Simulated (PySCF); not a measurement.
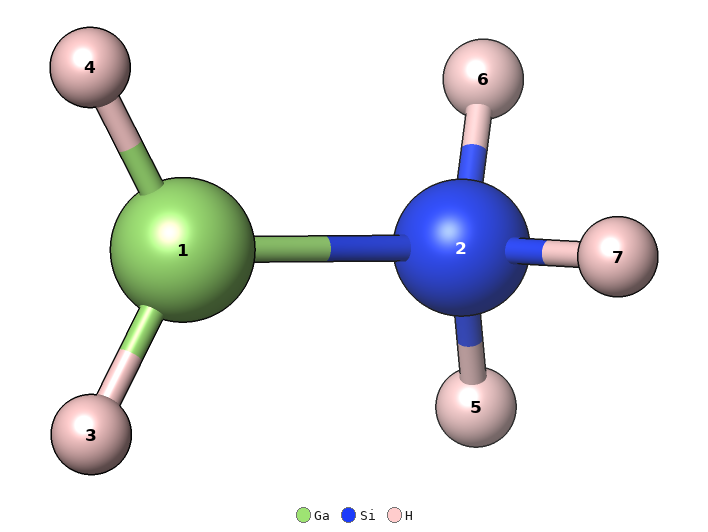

The geometry was computed by an optimisation with PBE0-D4/def2-TZVP. No frequency run is at hand to confirm it as a minimum.

Give these bond angles: Si2–Ga1–H3, Si2–Ga1–H4, H3–Ga1–H4, Ga1–Si2–H5, Ga1–Si2–H7, H5–Si2–H6, H5–Si2–H7.

| angle | degrees |
| --- | --- |
| Si2–Ga1–H3 | 120.7 |
| Si2–Ga1–H4 | 121.1 |
| H3–Ga1–H4 | 118.2 |
| Ga1–Si2–H5 | 112.3 |
| Ga1–Si2–H7 | 108.6 |
| H5–Si2–H6 | 108.2 |
| H5–Si2–H7 | 107.4 |

The PBE0-D4/def2-TZVP relaxation behind this (7 atoms in its input) took 25 s of wall time on 4 threads of Arm Neoverse V2. The host was shared with other jobs.
